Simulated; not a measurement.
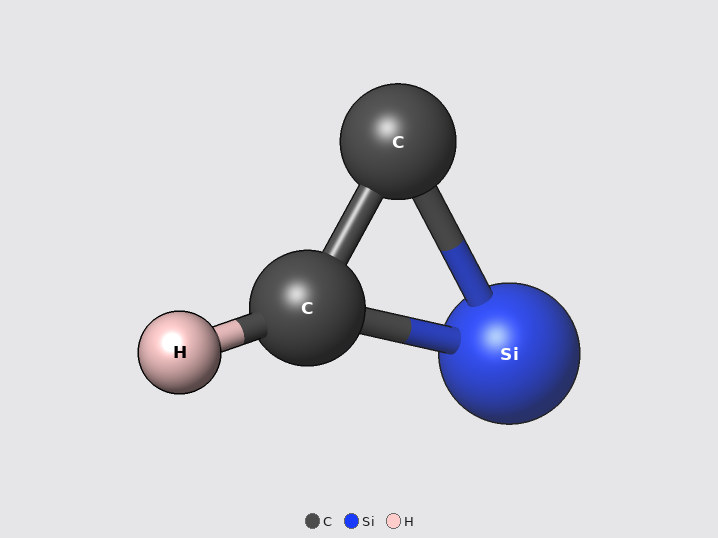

Ball-and-stick drawing of a structure.

State: charge −1, singlet. The geometry was computed by an optimisation with PBE0-D4/def2-TZVPD. No frequency run is at hand to confirm it as a minimum.

What does the picture show?

Formula C₂HSi⁻. This geometry has Cs symmetry. All atoms lie on one plane.

Time and hardware: the PBE-D4/def2-TZVPPD run behind this (4 atoms in its input) took 3 s of wall time on 2 threads of Intel Xeon Platinum 8259CL. The host was shared with other jobs. The program was a development build.
